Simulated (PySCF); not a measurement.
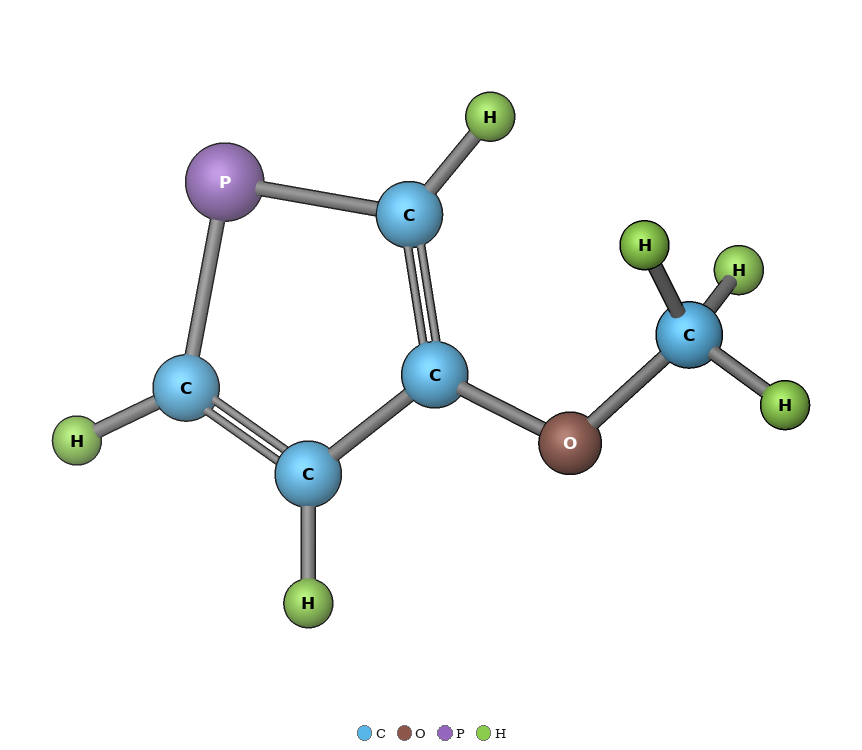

Charge −1, singlet. Computed geometry: GFN2-xTB optimisation. No frequency run is at hand to confirm it as a minimum. Level of theory: PBE0/def2-SVPD, gas phase (PySCF 2.14.0).

What does the calculation give?

The species is C₅H₆OP⁻ (`COc1cc[p-]c1`).
- HOMO energy (Kohn–Sham orbital): −0.13 eV
- mean static polarisability: 99.4 bohr³

The geometry is semi-empirical. Around P such bond lengths and angles can be off by a tenth of an ångström or more and by several degrees, and values that hang on the shape move with them.

Time and hardware: the TDDFT PBE0/def2-SVPD run behind this (13 atoms in its input) took 24 s of wall time on one thread of Arm Neoverse V1, with a peak memory of 0.81 GiB. The host was shared, so the time is rough.
